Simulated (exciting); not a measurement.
**A series of single points on Cu**

System: Cu (Fm-3m, 1 atom in the cell).
Method: Kohn-Sham DFT of a periodic cell, PBE, all-electron LAPW+lo, shipped species files with second energy derivatives, no spin polarisation (exciting sodium).

The 7 runs differ only in the geometry, by an even scaling of the cell at fixed fractional positions. The structure was built on a prototype by a generator; it need not be a known phase.

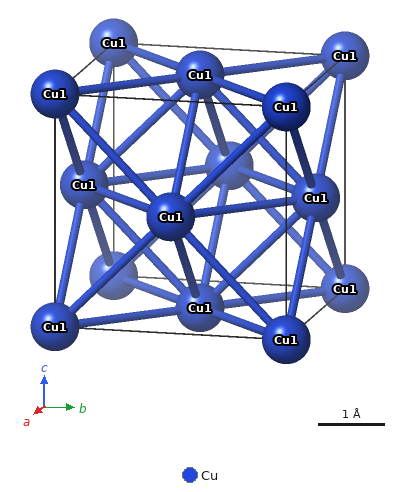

Figure 1. The structure of run 4 (ball-and-stick view of the cell 4 times as large as that of the calculation, set on its symmetry axes, seen slightly off an axis; atoms are numbered from 1 in the order of the input).

### Input of run 4
```
<input>
  <title>Cu</title>
  <structure speciespath="./" tshift="false">
    <crystal scale="1">
      <basevect>0.000000000000 3.429084366093 3.429084366093</basevect>
      <basevect>3.429084366093 0.000000000000 3.429084366093</basevect>
      <basevect>3.429084366093 3.429084366093 0.000000000000</basevect>
    </crystal>
    <species speciesfile="Cu.xml" rmt="2">
      <atom coord="0.000000000000 0.000000000000 0.000000000000"/>
    </species>
  </structure>
  <groundstate do="fromscratch" ngridk="13 13 13" rgkmax="8" gmaxvr="14" lmaxapw="10" lmaxmat="10" lmaxvr="8" xctype="GGA_PBE" stype="Fermi Dirac" swidth="0.00183747" nempty="12" ValenceRelativity="iora*" epsengy="1e-06" epspot="1e-06" maxscl="80" outputlevel="normal"/>
</input>
```

Command:
```bash
OMP_NUM_THREADS=1 exciting_smp
```

Run 2 has the same physical settings and fractional positions; its lattice vectors (Å) are:
```
   0.000000    1.790069    1.790069
   1.790069    0.000000    1.790069
   1.790069    1.790069    0.000000
```

### Results, with one run withheld

| run | volume per atom (Å³) | free energy per atom, from the lowest run given (meV) |
| --- | --- | --- |
| 1 | 11.233 | 18.14 |
| 2 | 11.472 | ? |
| 3 | 11.711 | 1.35 |
| 4 | 11.950 | 0.00 |
| 5 | 12.189 | 4.00 |
| 6 | 12.428 | 10.14 |
| 7 | 12.667 | 20.24 |

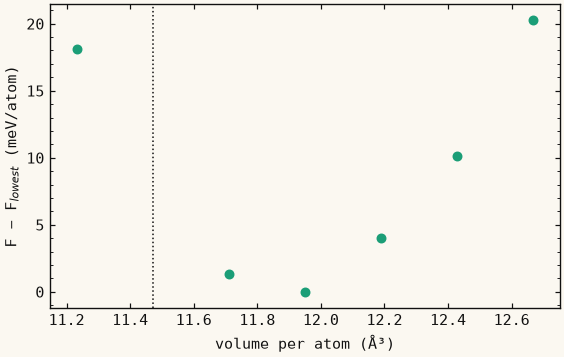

Figure 2. Free energy per atom of the runs given; the dotted line marks run 2.

Estimate the energy of run 2 from the others.

A cubic polynomial in V^(−2/3) (the Birch–Murnaghan form), fitted to the 6 runs given, misses them by at most 0.41 meV per atom. With x = V^(−2/3) − 0.19064 Å⁻², it reads F = 0.83249 − 933.77 x + 3.1546e+05 x² + 2.1067e+06 x³ (meV per atom). At run 2 it gives 6.91 meV per atom, and the run itself gives 6.47. The fit has its minimum at 11.877 Å³ per atom, where V d²F/dV² gives 144 GPa: the bulk modulus at this level, since symmetry fixes the shape and the positions.

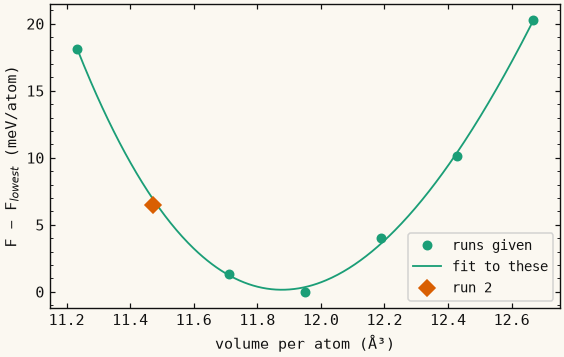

Figure 3. The fit and the withheld run.

### Some lines of the output (run 2)
```
[...]
 Absolute change in total energy   (target) :  0.726348E-03  ( 0.100000E-05)
 Total energy                               :     -1655.02906177
 Fermi energy                               :         0.30832130
 DOS at Fermi energy (states/Ha/cell)       :         8.79925326
 Absolute change in total energy   (target) :  0.248325E-04  ( 0.100000E-05)
 Total energy                               :     -1655.02906298
 Fermi energy                               :         0.30832129
 DOS at Fermi energy (states/Ha/cell)       :         8.79925265
 Absolute change in total energy   (target) :  0.121522E-05  ( 0.100000E-05)
 Total energy                               :     -1655.02906309
 DOS at Fermi energy (states/Ha/cell)       :         8.79925256
 Absolute change in total energy   (target) :  0.106256E-06  ( 0.100000E-05)
 Total energy                               :     -1655.02906308
 Absolute change in total energy   (target) :  0.508794E-08  ( 0.100000E-05)
```

Cost: 7 timed runs behind this (PBE equation of state) needed 14 to 17 s of wall time each (median 15 s), on one thread of Intel Xeon 6975P-C (Granite Rapids). The hosts were shared, so the times are rough.
